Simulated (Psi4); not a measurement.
**Molecular dynamics, with input and output: SiH$_{2}$ (part 1 of 2)**

- system: SiH$_{2}$
- method: TPSS/6-31G**, RKS (Psi4 1.11)

The geometry comes from this level: PBE0-D4/def2-TZVP.

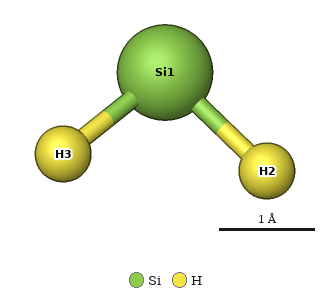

*The structure as given in the input (ball-and-stick view, seen at a tilt; atoms are numbered from 1 in the order of the input).*

Bond lengths as drawn: H–Si 1.53 Å.

## Input file (run_ase.py)
```python
import numpy as np
from ase.calculators.psi4 import Psi4
from ase import Atoms
from ase import units
from ase.md.velocitydistribution import MaxwellBoltzmannDistribution, Stationary
from ase.md.verlet import VelocityVerlet

atoms = Atoms(['Si', 'H', 'H'], positions=[
    [-0.491200, 0.468600, -0.213600],
    [0.840300, 0.578600, 0.522500],
    [-0.349100, -1.047200, -0.308900],
])
calc = Psi4(atoms=atoms, method='tpss', basis='6-31G**', memory='1600MB', num_threads=1, charge=0, multiplicity=1, label='psi4-calc', reference='rks')
atoms.calc = calc

MaxwellBoltzmannDistribution(atoms, temperature_K=300.0, rng=np.random.default_rng(677))
Stationary(atoms)
dyn = VelocityVerlet(atoms, 1.0 * units.fs)
def show():
    ep, ek = atoms.get_potential_energy(), atoms.get_kinetic_energy()
    print(f'step {dyn.nsteps:3d}  Epot {ep:14.6f}  Ekin {ek:9.6f}  Etot {ep + ek:14.6f} eV  T {atoms.get_temperature():7.1f} K')
dyn.attach(show)
dyn.run(25)
```

Hardware: 1 thread of Intel Xeon (Granite Rapids), 32 GiB of memory available, shared host.

Launched with:
```bash
python run_ase.py
```

## The program's output
```
gradient() will perform analytic gradient computation.

   => Loading Basis Set <=

    Name: 6-31G**
    Role: ORBITAL
    Keyword: BASIS

         ---------------------------------------------------------
                                   SCF
                              RKS Reference
                        1 Threads,   1525 MiB Core
         ---------------------------------------------------------

  ==> Geometry <==

    Molecular point group: c1
    Full point group: C1

    Geometry (in Angstrom), charge = 0, multiplicity = 1:

       Center              X                  Y                   Z               Mass
    ------------   -----------------  -----------------  -----------------  -----------------
         SI          -0.049980925134     0.051780403314     0.009832416666    27.976926534650
         H            1.314909342868    -0.201673528615     0.641833577938     1.007825032230
         H            0.072546441500    -1.235735240897    -0.914778573279     1.007825032230

  Running in c1 symmetry.

  Rotational constants: A =      7.76745  B =      6.57562  C =      3.56101 [cm^-1]
  Rotational constants: A = 232862.29223  B = 197132.02588  C = 106756.33022 [MHz]
  Nuclear repulsion =    9.752694681654518

  Charge       = 0
  Multiplicity = 1
  Electrons    = 16
  Nalpha       = 8
  Nbeta        = 8

  ==> Algorithm <==

  SCF Algorithm Type is DF.
  DIIS enabled.
  MOM disabled.
  Fractional occupation disabled.
  Guess Type is SAD.
  Energy threshold   = 1.00e-08
  Density threshold  = 1.00e-08
  Integral threshold = 1.00e-12

  ==> Primary Basis <==

  Basis Set: 6-31G**
    Blend: 6-31G**
    Number of shells: 14
    Number of basis functions: 29
    Number of Cartesian functions: 29
    Spherical Harmonics?: false
    Max angular momentum: 2

  ==> DFT Potential <==

   => LibXC <=

    Version 7.1.2

   => Composite Functional: TPSS <=

    TPSS Meta-GGA XC Functional

    Deriv               =              1
    GGA                 =           TRUE
    Meta                =           TRUE

    Exchange Hybrid     =          FALSE
    MP2 Hybrid          =          FALSE

   => Exchange Functionals <=

    1.0000   XC_MGGA_X_TPSS

   => Correlation Functionals <=

    1.0000   XC_MGGA_C_TPSS

   => LibXC Density Thresholds  <==

    XC_MGGA_C_TPSS:  1.00E-15
    XC_MGGA_X_TPSS:  1.00E-15

   => Molecular Quadrature <=

    Radial Scheme          =       TREUTLER
    Pruning Scheme         =           NONE
    Nuclear Scheme         =       TREUTLER

    Blocking Scheme        =         OCTREE
    BS radius alpha        =              1
    Pruning alpha          =              1
    Radial Points          =             75
    Spherical Points       =            302
    Total Points           =          65456
    Total Blocks           =            548
    Max Points             =            254
    Max Functions          =             29
    Weights Tolerance      =       1.00E-15

   => Loading Basis Set <=

    Name: (6-31G** AUX)
    Role: JKFIT
    Keyword: DF_BASIS_SCF

  ==> Integral Setup <==

  DFHelper Memory: AOs need 0.002 GiB; user supplied 0.988 GiB.
  SCF_SUBTYPE=INCORE selected. In-core MEM_DF algorithm will be used.
  Using in-core AOs.

  ==> MemDFJK: Density-Fitted J/K Matrices <==

    J tasked:                   Yes
    K tasked:                    No
    wK tasked:                   No
    Memory [MiB]:              1011
    Algorithm:                 Core
    Schwarz Cutoff:           1E-12
    Mask sparsity (%):       0.0000
    Fitting Condition:        1E-10

   => Auxiliary Basis Set <=

  Basis Set: (6-31G** AUX)
    Blend: CC-PVDZ-JKFIT
    Number of shells: 54
    Number of basis functions: 180
    Number of Cartesian functions: 180
    Spherical Harmonics?: false
    Max angular momentum: 3

  Cached 100.0% of DFT collocation blocks in 0.130 [GiB].

  Minimum eigenvalue in the overlap matrix is 9.4930950936E-03.
  Reciprocal condition number of the overlap matrix is 2.1741491570E-03.
    Using symmetric orthogonalization.

  ==> Pre-Iterations <==

  SCF Guess: Superposition of Atomic Densities via on-the-fly atomic UHF (no occupation information).

   -------------------------
    Irrep   Nso     Nmo
   -------------------------
     A         29      29
   -------------------------
    Total      29      29
   -------------------------

  ==> Iterations <==

                           Total Energy        Delta E     RMS |[F,P]|

   @DF-RKS iter SAD:  -290.25815327854593   -2.90258e+02   0.00000e+00
   @DF-RKS iter   1:  -290.59373810363792   -3.35585e-01   5.13396e-03 DIIS/ADIIS
   @DF-RKS iter   2:  -290.60897317052644   -1.52351e-02   2.56290e-03 DIIS/ADIIS
   @DF-RKS iter   3:  -290.61332871412128   -4.35554e-03   2.55414e-04 DIIS/ADIIS
   @DF-RKS iter   4:  -290.61337206267825   -4.33486e-05   8.25870e-05 DIIS
   @DF-RKS iter   5:  -290.61337826324552   -6.20057e-06   6.42513e-06 DIIS
   @DF-RKS iter   6:  -290.61337829012643   -2.68809e-08   2.72054e-06 DIIS
   @DF-RKS iter   7:  -290.61337829755297   -7.42654e-09   2.62605e-07 DIIS
   @DF-RKS iter   8:  -290.61337829761339   -6.04246e-11   2.43522e-08 DIIS
   @DF-RKS iter   9:  -290.61337829761385   -4.54747e-13   3.04953e-09 DIIS
  Energy and wave function converged.

  ==> Post-Iterations <==

   Electrons on quadrature grid:
      Ntotal   =   16.0000000028 ; deviation = 2.803e-09

    Orbital Energies [Eh]
    ---------------------

    Doubly Occupied:

       1A    -65.715613     2A     -5.138021     3A     -3.520892
       4A     -3.510374     5A     -3.507043     6A     -0.465701
       7A     -0.298641     8A     -0.217020

    Virtual:

       9A     -0.142827    10A      0.014721    11A      0.084860
      12A      0.161715    13A      0.222630    14A      0.235556
      15A      0.241343    16A      0.540303    17A      0.547902
      18A      0.548130    19A      0.636559    20A      0.654703
      21A      0.978855    22A      1.085106    23A      2.063879
      24A      2.101453    25A      2.151730    26A      2.197212
      27A      2.508811    28A      2.692424    29A      3.028701

    Final Occupation by Irrep:
              A
    DOCC [     8 ]
    NA   [     8 ]
    NB   [     8 ]

  @DF-RKS Final Energy:  -290.61337829761385

   => Energetics <=

    Nuclear Repulsion Energy =              9.7526946816545177
    One-Electron Energy =                -421.2810208820864091
    Two-Electron Energy =                 142.4921737107503361
    DFT Exchange-Correlation Energy =     -21.5772258079323116
    Empirical Dispersion Energy =           0.0000000000000000
    VV10 Nonlocal Energy =                  0.0000000000000000
    Total Energy =                       -290.6133782976138491

Computation Completed

Properties will be evaluated at   0.000000,   0.000000,   0.000000 [a0]

Properties computed using the SCF density matrix

 Multipole Moments:

 ------------------------------------------------------------------------------------
     Multipole            Electronic (a.u.)      Nuclear  (a.u.)        Total (a.u.)
 ------------------------------------------------------------------------------------

 L = 1.  Multiply by 2.5417464519 to convert [e a0] to [Debye]
 Dipole X            :         -1.1559197            1.2996078            0.1436881
 Dipole Y            :          1.2539191           -1.3463980           -0.0924789
 Dipole Z            :          0.2711443           -0.2556632            0.0154811
 Magnitude           :                                                    0.1715759

 ------------------------------------------------------------------------------------

	total time  =          2 seconds =       0.03 minutes

         ------------------------------------------------------------
                                   SCF GRAD
         ------------------------------------------------------------

  ==> Geometry <==

    Molecular point group: c1
    Full point group: C1

    Geometry (in Angstrom), charge = 0, multiplicity = 1:

       Center              X                  Y                   Z               Mass
    ------------   -----------------  -----------------  -----------------  -----------------
         SI          -0.049980925134     0.051780403314     0.009832416666    27.976926534650
         H            1.314909342868    -0.201673528615     0.641833577938     1.007825032230
         H            0.072546441500    -1.235735240897    -0.914778573279     1.007825032230

  Nuclear repulsion =    9.752694681654518

  ==> Basis Set <==

  Basis Set: 6-31G**
    Blend: 6-31G**
    Number of shells: 14
    Number of basis functions: 29
    Number of Cartesian functions: 29
    Spherical Harmonics?: false
    Max angular momentum: 2

  ==> DFJKGrad: Density-Fitted SCF Gradients <==

    Gradient:                    1
    J tasked:                  Yes
    K tasked:                   No
    wK tasked:                  No
    Integrals threads:           1
    Memory [MiB]:             1144
    Schwarz Cutoff:          1E-12
    Fitting Condition:       1E-10

   => Auxiliary Basis Set <=

  Basis Set: (6-31G** AUX)
    Blend: CC-PVDZ-JKFIT
    Number of shells: 54
    Number of basis functions: 180
    Number of Cartesian functions: 180
    Spherical Harmonics?: false
    Max angular momentum: 3

  ==> DFT Potential <==

   => LibXC <=

    Version 7.1.2

   => Composite Functional: TPSS <=

    TPSS Meta-GGA XC Functional

    Deriv               =              1
    GGA                 =           TRUE
    Meta                =           TRUE

    Exchange Hybrid     =          FALSE
    MP2 Hybrid          =          FALSE

   => Exchange Functionals <=

    1.0000   XC_MGGA_X_TPSS

   => Correlation Functionals <=

    1.0000   XC_MGGA_C_TPSS

   => LibXC Density Thresholds  <==

    XC_MGGA_C_TPSS:  1.00E-15
    XC_MGGA_X_TPSS:  1.00E-15

   => Molecular Quadrature <=

    Radial Scheme          =       TREUTLER
    Pruning Scheme         =           NONE
    Nuclear Scheme         =       TREUTLER

    Blocking Scheme        =         OCTREE
    BS radius alpha        =              1
    Pruning alpha          =              1
    Radial Points          =             75
    Spherical Points       =            302
    Total Points           =          65456
    Total Blocks           =            548
    Max Points             =            254
    Max Functions          =             29
    Weights Tolerance      =       1.00E-15

  -Total Gradient:
     Atom            X                  Y                   Z
    ------   -----------------  -----------------  -----------------
       1        0.000385053781     0.011757387405     0.009356488249
       2       -0.000641386098     0.001019043926     0.000401288342
       3        0.000257004561    -0.012775142569    -0.009756368485

	total time  =          0 seconds =       0.00 minutes
```

## Standard output
```
step   0  Epot   -7908.020273  Ekin  0.165784  Etot   -7907.854489 eV  T   427.5 K
step   1  Epot   -7908.004265  Ekin  0.150056  Etot   -7907.854208 eV  T   387.0 K
step   2  Epot   -7907.966527  Ekin  0.114064  Etot   -7907.852463 eV  T   294.1 K
step   3  Epot   -7907.933591  Ekin  0.082897  Etot   -7907.850694 eV  T   213.8 K
step   4  Epot   -7907.931831  Ekin  0.081192  Etot   -7907.850638 eV  T   209.4 K
step   5  Epot   -7907.962194  Ekin  0.109863  Etot   -7907.852331 eV  T   283.3 K
step   6  Epot   -7907.999631  Ekin  0.145598  Etot   -7907.854033 eV  T   375.5 K
step   7  Epot   -7908.017868  Ekin  0.163413  Etot   -7907.854455 eV  T   421.4 K
step   8  Epot   -7908.008383  Ekin  0.154542  Etot   -7907.853841 eV  T   398.5 K
step   9  Epot   -7907.979070  Ekin  0.126282  Etot   -7907.852788 eV  T   325.7 K
step  10  Epot   -7907.944926  Ekin  0.093038  Etot   -7907.851887 eV  T   239.9 K
step  11  Epot   -7907.919997  Ekin  0.068694  Etot   -7907.851304 eV  T   177.1 K
step  12  Epot   -7907.913590  Ekin  0.062464  Etot   -7907.851126 eV  T   161.1 K
step  13  Epot   -7907.928363  Ekin  0.076932  Etot   -7907.851430 eV  T   198.4 K
step  14  Epot   -7907.959368  Ekin  0.107171  Etot   -7907.852197 eV  T   276.4 K
```

Cost: the Psi4 run behind this (3 atoms in its input) needed 54 s (wall time) on one thread of Intel Xeon 6975P-C (Granite Rapids). The machine was shared with other jobs, which can slow a run.
